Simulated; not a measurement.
## Run report: BaS, single-point calculation

- system: BaS, SMILES [S][Ba]
- method: NEVPT2/def2-mTZVP, RHF

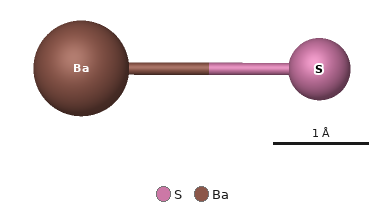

Figure 1. The structure (ball-and-stick view, seen on its broad side). Sticks mark near contacts.

### Input
```yaml
crystal:
  periodic: [false, false, false]
  atoms:
    - {symbol: S, position_ang: [0.000000, 0.000000, 0.000000]}
    - {symbol: Ba, position_ang: [0.000000, 0.000000, 2.507400]}
basis:
  gaussian:
    orbitals: def2-mTZVP
correlation:
  method: sc_nevpt2
  active_space: {window: {electrons: 8, orbitals: 6}}
```

Run on 1 thread of Arm Neoverse V1, 24 GiB of memory available, shared host.

Run as:
```bash
dft run job.yaml --threads 1 --pin off --max-ram 2610MiB --events-out events.jsonl --progress --plain --runs-dir runs
```

### The program's output
```
Functional definition: HF
  name "HF"
  exchange = exact_x
  correlation = 0
535 factors; integrals over basis functions are off by at most 5.7e-4 eV
mean field evaluation 1: about -11496.9522 eV, gradient 3.2e1 eV
mean field evaluation 2: about -11496.9541 eV, gradient 3.2e1 eV
mean field evaluation 4: about -11501.1885 eV, gradient 3.2e0 eV
mean field evaluation 8: about -11501.3170 eV, gradient 1.9e-1 eV
mean field -11501.31815633 eV, -422.6656463717 hartree, gradient 5.3e-6 eV, S^2 0.000000; 0 other end points of the search recorded, 0 dependent functions left out
reference -11501.31815633 eV, -422.6656463717 hartree; 13, 13 occupied and 42, 42 virtual orbitals, 535 factors
state -11502.10480879 eV, -422.6945553165 hartree
state -11502.10480879 eV, -422.6945553165 hartree; corrected -11507.64230752 eV, -422.8980546414 hartree
Total energy: -11507.64230752 eV, -422.8980546414 hartree
```

### Results in brief

- outcome: converged
- total energy: −422.898055 hartree
- SCF energy: −422.665646 hartree
- correlation energy: −0.232408 hartree
- basis functions: 55
- SCF solution under orbital rotations: stable
- wall time: 1.8 s
- peak memory: 0.089 GiB
